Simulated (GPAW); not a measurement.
# As K-edge XANES of zinc-blende (AlAs)₁₋ₓ(InAs)ₓ at x = 1, part 2 of 2

Aim: the As K edge in zinc-blende (AlAs)₁₋ₓ(InAs)ₓ at x = 1, one member of a composition series.

GPAW 26.7.0; X-ray absorption from dipole matrix elements to empty bands, plane-wave PAW LDA.

So far. Step 2 (Ground state of the crystal): The mesh shows no gap, so the system is treated as a metal and the core electron is put at the Fermi level (neutral cell).

### 4. Spectrum with XCH, As atom 2

The holes are 8.6 Å apart. In GPAW the data set carries the hole's charge, so charge=0 means a charged cell and charge=-1 a neutral one. The excited electron is kept in the cell, where it fills the lowest empty states and screens the hole. After the field has converged, empty bands are computed with the density fixed and the dipole matrix elements are summed.

The absorber has 4 In at 2.62 Å (tetrahedral).

Contents of xas.py:

```python
import numpy as np
from ase import Atoms
from ase.parallel import parprint, paropen
from gpaw import GPAW, PW, FermiDirac, Mixer, MixerDif, setup_paths
from gpaw.test import gen
setup_paths.insert(0, '.')
gen('As', name='fch1s', xcname='LDA', corehole=(1, 0, 1), write_xml=True)
from gpaw.mpi import world
world.barrier()

atoms = Atoms('InAsInAsInAsInAsInAsInAsInAsInAs',
    cell=[[0, 6.058, 6.058],
     [6.058, 0, 6.058],
     [6.058, 6.058, 0]],
    scaled_positions=[[0, 0, 0],
     [0.125, 0.125, 0.125],
     [0, 0, 0.5],
     [0.125, 0.125, 0.625],
     [0, 0.5, 0],
     [0.125, 0.625, 0.125],
     [0, 0.5, 0.5],
     [0.125, 0.625, 0.625],
     [0.5, 0, 0],
     [0.625, 0.125, 0.125],
     [0.5, 0, 0.5],
     [0.625, 0.125, 0.625],
     [0.5, 0.5, 0],
     [0.625, 0.625, 0.125],
     [0.5, 0.5, 0.5],
     [0.625, 0.625, 0.625]],
    pbc=True)
atoms.calc = calc = GPAW(legacy_gpaw=True, mode=PW(400, force_complex_dtype=True), xc='LDA', setups={1: 'fch1s'},
    kpts={'size': (3, 3, 3), 'gamma': True}, occupations=FermiDirac(0.1),
    charge=-1, mixer=Mixer(0.1, 5, 50), maxiter=150,
    convergence={'density': 0.0001, 'eigenstates': 1e-6}, txt='scf.txt')
energy = atoms.get_potential_energy() + calc.get_reference_energy()
ef = calc.get_fermi_level()
out = dict(energy=energy, fermi=ef, forces=atoms.get_forces().tolist())
parprint(f'all-electron energy {energy:.4f} eV, Fermi level {ef:.4f} eV')
ev = np.array([[calc.get_eigenvalues(k, s) for k in range(len(calc.get_ibz_k_points()))] for s in range(calc.get_number_of_spins())])
out['homo'], out['lumo'], out['counts'] = ev[ev < ef].max(), ev[ev > ef].min(), sorted(set((ev < ef).sum((0, 2)).tolist()))
out['filled'] = (ev[:, 0] < ef).sum(1).tolist()

from ase.units import Ha
from gpaw.xas import dipole_matrix_elements
nb = int(calc.get_number_of_electrons() / 2) + 227
top, nb = nb, nb + 8 + nb // 12
nscf = calc.fixed_density(kpts={'size': (4, 4, 4), 'gamma': True}, nbands=nb,
    convergence={'bands': top, 'eigenstates': 5e-3}, maxiter=60, txt='nscf.txt')
cell = atoms.cell.array
ops = [cell.T @ U.T @ np.linalg.inv(cell.T) for U in nscf.wfs.kd.symmetry.op_scc]
E = np.arange(-6, 30, 0.1)
fwhm = np.interp(E, [4, 25], [2.14, 3.5])
Y, X, zero, highest = 0, 0, 1e9, 1e9
for spin in range(nscf.get_number_of_spins()):
    wfs = nscf.wfs
    mine = wfs.bd.get_slice()  # this rank's bands
    A = dipole_matrix_elements(wfs.setups[1])
    eps = np.zeros((wfs.kd.nibzkpts, nb))
    d = np.zeros((3, A.shape[1], wfs.kd.nibzkpts, nb), complex)
    for kpt in wfs.kpt_u:
        if kpt.s == spin and 1 in kpt.P_ani:
            eps[kpt.k, mine] = kpt.eps_n * Ha
            d[:, :, kpt.k, mine] = (kpt.weight * wfs.nspins / 2) ** 0.5 * np.inner(A, kpt.P_ani[1])
    world.sum(eps)
    world.sum(d)
    T = np.einsum('amkn,bmkn->abkn', d, d.conj()).real
    T = sum(np.einsum('ai,ijkn,bj->abkn', R, T, R) for R in ops) / len(ops)
    empty = eps > ef
    zero, highest = min(zero, eps[empty].min()), min(highest, eps[:, top - 1].min())
    lines = [(eps, T, empty)] if spin == 0 else lines + [(eps, T, empty)]
for eps, T, empty in lines:
    f = np.einsum('aakn->akn', T).reshape(3, -1)
    x = eps.ravel() - zero
    w = np.interp(x, E, fwhm) / 2.35482
    g = np.exp(-0.5 * ((E[:, None] - x) / w) ** 2) / (w * (2 * np.pi) ** 0.5)
    Y = Y + (f * empty.ravel()) @ g.T
    X = X + (f * ~empty.ravel()) @ g.T
out.update(E=E.round(2).tolist(), xas=Y.tolist(), xes=X.tolist(), zero=zero, valid=highest - zero, nk=len(eps), nb=nb)
for i in range(0, len(E), 10):
    parprint(f'{E[i]:7.2f}', *(f'{v:10.3e}' for v in Y[:, i]))
import json
with paropen('out.json', 'w') as f:
    json.dump(out, f)
```

On the command line:

```
$ OMP_NUM_THREADS=1 mpirun -n 4 gpaw python xas.py
```

Numbers of over 12 decimals in the logs are rounded to 6 here.

What it wrote:

```text
Input parameters:
  charge: -1
  convergence: {density: 0.0001,
                eigenstates: 1e-06}
  kpts: {gamma: True,
         size: (3, 3, 3)}
  maxiter: 150
  mixer: {backend: pulay,
          beta: 0.1,
          method: separate,
          nmaxold: 5,
          weight: 50}
  mode: {ecut: 400.0,
         force_complex_dtype: True,
         name: pw}
  occupations: {fixmagmom: False,
                name: fermi-dirac,
                width: 0.1}
  setups: {1: fch1s}

Initialize ...

[... PAW data sets ...]

Reference energy: -1758143.359231  # eV

Spin-paired calculation

[... convergence settings ...]
Symmetries present (total): 6
  [... symmetry matrices ...]

27 k-points: 3 x 3 x 3 Monkhorst-Pack grid
6 k-points in the irreducible part of the Brillouin zone
       k-points in crystal coordinates                weights
   0:     0.00000000    0.00000000    0.00000000          1/27
   1:     0.33333333    0.00000000   -0.33333333          6/27
   2:     0.33333333    0.00000000    0.00000000          6/27
   3:     0.33333333    0.33333333   -0.33333333          6/27
   4:     0.33333333    0.33333333    0.00000000          6/27
   5:     0.33333333    0.33333333    0.33333333          2/27

Wave functions: Plane wave expansion
  Cutoff energy: 400.000 eV
  Number of coefficients (min, max): 7991, 8100
  Pulay-stress correction: 0.000000 eV/Ang^3 (de/decut=0.000000)
  Using FFTW library
  Wavefunction extrapolation:
    Improved wavefunction reuse through dual PAW basis

Occupation numbers: Fermi-Dirac:
  width: 0.1000  # eV

Eigensolver
   Davidson(niter=2)

Densities:
  Coarse grid: 40*40*40 grid
  Fine grid: 80*80*80 grid
  Total Charge: 0.000000

Density mixing:
  Method: separate
  Backend: pulay
  Linear mixing parameter: 0.1
  old densities: 5
  Width of damping distribution: 1.1
  Damping of long wavelength oscillations: 50

[... Hamiltonian set-up ...]
Number of atoms: 16
Number of atomic orbitals: 104
Number of bands in calculation: 91
Number of valence electrons: 145
Bands to converge: occupied

... initialized

Initializing position-dependent things.

Density initialized from atomic densities
Creating initial wave functions:
  91 bands from LCAO basis set

                              As
                     As
                         In
                       As
                In
             As             As
                  In
                   As
         In             In
                     As
              In
            As
                In
       In

Atomic positions and initial magnetic moments

Positions:
   0 In     0.000000    0.000000    0.000000    ( 0.0000,  0.0000,  0.0000)
   1 As     1.514500    1.514500    1.514500    ( 0.0000,  0.0000,  0.0000)
   2 In     3.029000    3.029000    0.000000    ( 0.0000,  0.0000,  0.0000)
   3 As     4.543500    4.543500    1.514500    ( 0.0000,  0.0000,  0.0000)
   4 In     3.029000    0.000000    3.029000    ( 0.0000,  0.0000,  0.0000)
   5 As     4.543500    1.514500    4.543500    ( 0.0000,  0.0000,  0.0000)
   6 In     6.058000    3.029000    3.029000    ( 0.0000,  0.0000,  0.0000)
[...]
13 As     4.543500    4.543500    7.572500    ( 0.0000,  0.0000,  0.0000)
  14 In     6.058000    6.058000    6.058000    ( 0.0000,  0.0000,  0.0000)
  15 As     7.572500    7.572500    7.572500    ( 0.0000,  0.0000,  0.0000)

Unit cell:
           periodic     x           y           z      points  spacing
  1. axis:    yes    0.000000    6.058000    6.058000    40     0.1749
  2. axis:    yes    6.058000    0.000000    6.058000    40     0.1749
  3. axis:    yes    6.058000    6.058000    0.000000    40     0.1749

  Lengths:   8.567306   8.567306   8.567306
  Angles:   60.000000  60.000000  60.000000

Effective grid spacing dv^(1/3) = 0.1908

iter:   1   -87.873295
iter:   2   -85.544509   -1.83  -1.17
iter:   3   -82.950269   -1.41  -1.23
iter:   4   -83.003472   -2.47  -1.47
iter:   5   -82.746902   -2.34  -1.59
iter:   6   -82.703587   -3.15  -2.11
iter:   7   -82.696436c  -3.90  -2.43
iter:   8   -82.696428c  -4.56  -2.99
iter:   9   -82.695838c  -4.71  -2.96
iter:  10   -82.695830c  -5.65  -3.40
iter:  11   -82.695823c  -6.03c -3.52
iter:  12   -82.695835c  -6.60c -3.72
iter:  13   -82.695830c  -6.75c -3.75
iter:  14   -82.695813c  -7.10c -3.85
iter:  15   -82.695820c  -7.20c -4.16c

Converged after 15 iterations.

Dipole moment: (-25.575673, -25.575673, -25.575673) |e|*Ang

Energy contributions relative to reference atoms: (reference = -1758143.359231)

Kinetic:       +220.266271
Potential:     -208.518325
External:        +0.000000
XC:             -96.738885
Entropy (-ST):   -0.060263
Local:           +2.325250
SIC:             +0.000000
--------------------------
Free energy:    -82.725951
Extrapolated:   -82.695820

Showing only first 2 kpts
 Kpt  Band  Eigenvalues  Occupancy
  0    70      4.43080    1.99984
  0    71      4.43080    1.99984
  0    72      4.43080    1.99984
  0    73      5.00894    1.94918

  1    70      3.20825    2.00000
  1    71      3.97994    2.00000
  1    72      6.04342    0.00246
[...]
Fermi level: 5.37362

No gap
No difference between direct/indirect transitions

Forces in eV/Ang:
  0 In   -0.44160   -0.44160   -0.44160
  1 As   -0.00000   -0.00000   -0.00000
  2 In    0.44160    0.44160   -0.44160
  3 As    0.00000    0.00000    0.12183
  4 In    0.44160   -0.44160    0.44160
  5 As    0.00000    0.12183    0.00000
  6 In    0.04461   -0.04461   -0.04461
[...]
13 As   -0.00000   -0.00000   -0.12183
 14 In    0.04461    0.04461    0.04461
 15 As    0.00000    0.00000    0.00000
Scalar-relativistic atomic LDA calculation for As (Arsenic, Z=33)
Core hole in 1s state (1s occupation: 1.0)
600 radial gridpoints.
|------------------------------------------------|
|------------------------------------------------|
[... the atom generator's iteration count ...]

Energy contributions:
-------------------------
Kinetic:    +1848.221203
XC:           -71.222916
Potential:  -3597.180510
-------------------------
Total:      -1820.182222

state      eigenvalue         ekin         rmax
-----------------------------------------------
1s^1.0 :  -444.459913   558.285946        0.030
2s^2.0 :   -58.180552   111.436223        0.167
2p^6.0 :   -52.176827   110.075392        0.132
3s^2.0 :    -8.028461    26.279806        0.509
3p^6.0 :    -5.986494    24.168502        0.501
3d^10.0:    -2.371475    19.328099        0.450
4s^2.0 :    -0.979366     3.858684        1.503
4p^3.0 :    -0.574271     2.680492        1.743
-----------------------------------------------
(units: Bohr and Hartree)

Generating PAW setup
Kinetic energy of the core from tauc = 1852.031774
Cutoffs:
rc(s)=2.000
rc(p)=2.000
rc(d)=2.000
rc(vbar)=1.800
rc(comp)=2.000
rc(nct)=2.000

Kinetic energy of the core states: 1832.462358
Charge: 1.0
Core electrons: 27.0
Valence electrons: 5.0
Pseudo-core charge: 0.757500
Shape function alpha=2.500
Pseudo-electron charge 6.380557
state    eigenvalue         norm
--------------------------------
4s(2) :    -0.979366     1.263349
*s    :     0.020634
4p(3) :    -0.574271     1.032119
*p    :     0.425729
*d    :     0.000000
--------------------------------

Diagonalizing with gridspacing h=0.050

state   all-electron     PAW
-------------------------------
4s:      -0.979366    -0.979786
4p:      -0.574271    -0.574667
*d:                   -0.129500
*f:                   -0.019130
-------------------------------
all-electron energy -1758226.0551 eV, Fermi level 5.3736 eV
[...]
27.00  1.079e-07  1.079e-07  1.079e-07
  28.00  1.205e-07  1.205e-07  1.205e-07
  29.00  1.219e-07  1.219e-07  1.219e-07
```

Elapsed: 4.4 min, on 4 MPI ranks of Arm Neoverse V2, shared host; peak memory 0.65 GiB; 18 min of CPU time.

The As K spectrum, As atom 2, excited-electron core hole (neutral cell) (energy from the lowest empty level; intensity scaled to a mean of 1 over the first 20 eV):

```csv
E (eV),intensity
-2.0,0.02
-0.5,0.42
1.0,1.27
2.5,1.47
4.0,1.50
5.5,1.39
7.0,1.18
8.5,0.72
10.0,0.65
11.5,0.83
13.0,0.86
14.5,0.83
16.0,0.76
17.5,0.73
19.0,0.88
20.5,0.96
22.0,0.97
23.5,0.85
25.0,0.75
26.5,0.89
28.0,1.08
```

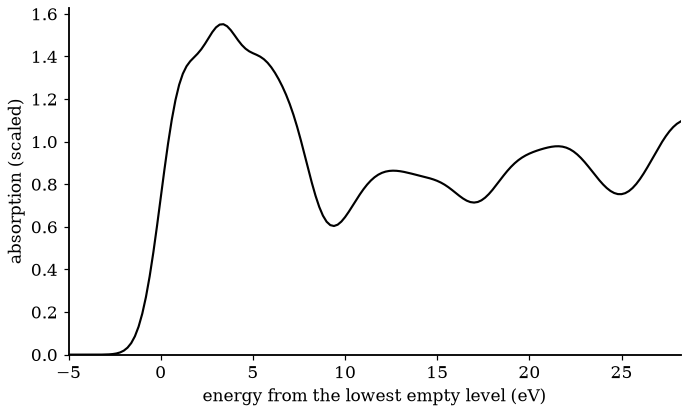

The As K edge, As atom 2, excited-electron core hole (neutral cell): main maxima at 3.4, 12.6 and 21.6 eV.

Main maxima below 27 eV (height): 3.4 eV (1.55), 12.6 eV (0.86) and 21.6 eV (0.98). A K edge sees empty p states on the absorber.

The energy difference (zero at 11880 eV) isn't read as a photon energy: for so heavy an absorber the terms left out (the hole's spin, the functional's error) amount to tens of eV or more.

### 5. Outcome

| Quantity | Value |
| --- | --- |
| absorber and edge | As K, atom 2 of the ground-state input (counted from 1) |
| surroundings | 4 In at 2.62 Å (tetrahedral) |
| highest intensity below 24 eV | 3.4 eV above the zero, height 1.55 |

The As K edge of atom 2, with 4 In at 2.62 Å (tetrahedral), has its highest intensity of the first 24 eV at 3.4 eV above the zero, 1.6 times the mean level of the first 20 eV (Gaussian full width 2.14 eV up to 4 eV, rising linearly to 3.5 eV at 25 eV). The script folds with a Gaussian, whereas the core hole's own line is a Lorentzian, so the onset is too steep and the first peak too high. The unit cell's mesh shows no gap over 0.35 eV. That is right for a metallic compound; for a small-gap or correlated insulator it would be the fault of the functional or of the assumed magnetic order, and the hole would be screened too well.

[Banner, clock and machine lines of the logs are left out without a mark of their own.]

[Logs are printed without paths, hosts, clocks, repeated set-up lines and the standing remarks that a program may print on its own settings, such as how far it seeks lower states.]

[Hosts, paths, dates, database ids (printed as entryN), source tags and the programs' standing remarks are cut or masked in the printed files.]

[Lists of maxima count a maximum above −3 eV only where it reaches 4 % of the highest in the window and stands out from its surroundings by 2 % of it (1.5 % where it reaches 55 %); shoulders and weaker maxima are passed over, and of the rest the first, up to two pre-edge ones and the few strongest are named.]
